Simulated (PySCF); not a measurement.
```xyz
14

F     2.4947   -1.3680   -0.4473
C     2.1772   -0.0360   -0.3049
O     0.9090    0.2196   -0.7404
C    -0.1509   -0.3608    0.0363
C    -1.4366   -0.3844   -0.7238
C    -2.3026    0.4350   -0.0544
N    -1.7631    0.9724    1.0453
N    -0.5366    0.4569    1.1660
H     2.8639    0.5300   -0.9435
H     2.3422    0.1925    0.7614
H     0.1794   -1.3575    0.3763
H    -1.5799   -0.9260   -1.6335
H    -3.3147    0.6783   -0.3126
H     0.1175    0.9476    1.7531
```

Geometry: GFN2-xTB.

The calculation used UKS B3LYP, pcH-1 on C F H N O, non-relativistic, mean-field spin-orbit, GIAO (PySCF).

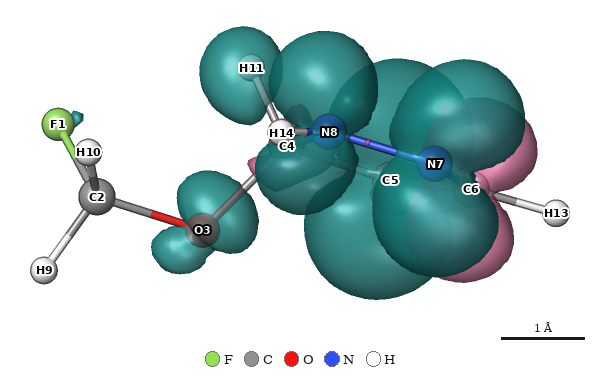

C4H6FN2O (doublet). Isosurfaces of the spin density at +0.015 (teal) and −0.015 e/Å³ (pink), seen from one side.

> Where is the unpaired spin?

The unpaired spin (1 electron) lies mostly on N7 (about 0.4), C5 (about 0.3) and N8 (about 0.2), in electrons by Hirshfeld's partition.

Run time: the PySCF run behind this (14 atoms in its input) took 57 s of wall time on one thread of Arm Neoverse V1, with a peak memory of 0.97 GiB. The host was shared with other jobs.
